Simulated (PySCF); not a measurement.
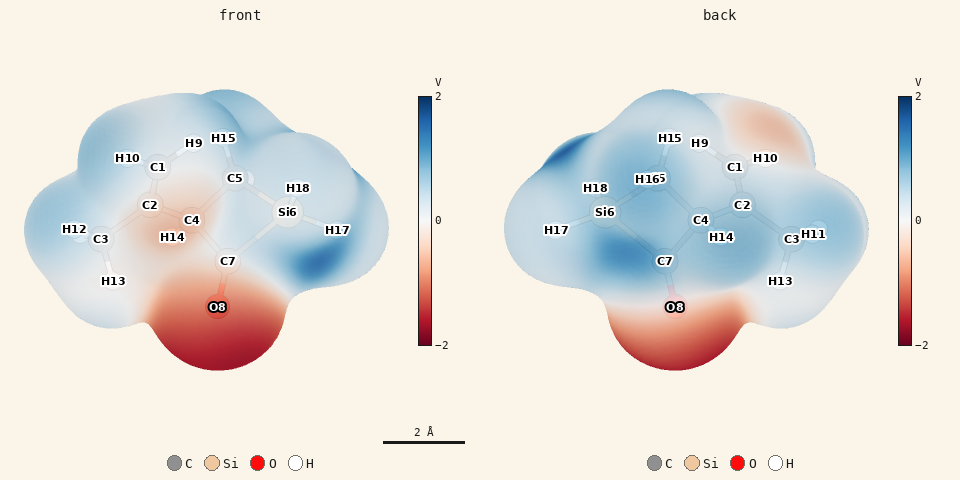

*C₆H₁₀OSi (SMILES C=C(C)[C@H]1C[SiH2]C1=O). The molecular electrostatic potential painted on the density surface at 0.002 e/bohr³, seen from the front and from behind; the colour scale runs from red (negative) to blue (positive).*

Geometry: GFN2-xTB.

All numbers below come from PySCF 2.14.0, wB97X-D/def2-SVPD, SCF density, gas phase.

The calculation's input:

```
{"job": {"kind": "uv", "xc": "wB97X-D", "basis": "def2-SVPD", "nstates": 8, "ntriplets": 3}, "charge": 0, "multiplicity": 1}
C      1.040297     0.761012     0.986403
C      1.043919     0.093940    -0.158833
C      2.202515     0.128083    -1.106647
C     -0.144585    -0.664511    -0.679250
C     -1.201005    -1.110696     0.352556
Si    -2.392869     0.327621    -0.084091
C     -0.994609     0.376081    -1.418945
O     -0.769550     0.913120    -2.469249
H      0.200234     0.769201     1.658268
H      1.903269     1.320502     1.305018
H      2.601039    -0.874595    -1.262481
H      2.997456     0.768180    -0.733758
H      1.866271     0.508173    -2.071635
H      0.198789    -1.465217    -1.338076
H     -0.812616    -1.184484     1.365133
H     -1.595935    -2.092782     0.094634
H     -3.729100    -0.024802    -0.554073
H     -2.422280     1.457493     0.838609
```

Command:

```sh
OMP_NUM_THREADS=1 python probes_run.py task.json out
```

Q: Which sites attract a positive test charge, and which a negative one?

A: A positive charge is drawn to the negative regions and a negative charge to the positive ones. The most negative region (about −1.7 V) lies over O8, the most positive (about +1.5 V) over Si6. O8 is a likely acceptor of a hydrogen bond.

Q: How polar is the molecule by this calculation?

A: Its dipole moment is 2.57 D.

Timing: the TDDFT wB97X-D/def2-SVPD run behind this (18 atoms in its input) took 2.2 min (wall time) on one thread of Arm Neoverse N1, with a peak memory of 1.1 GiB. The host was shared with other jobs.
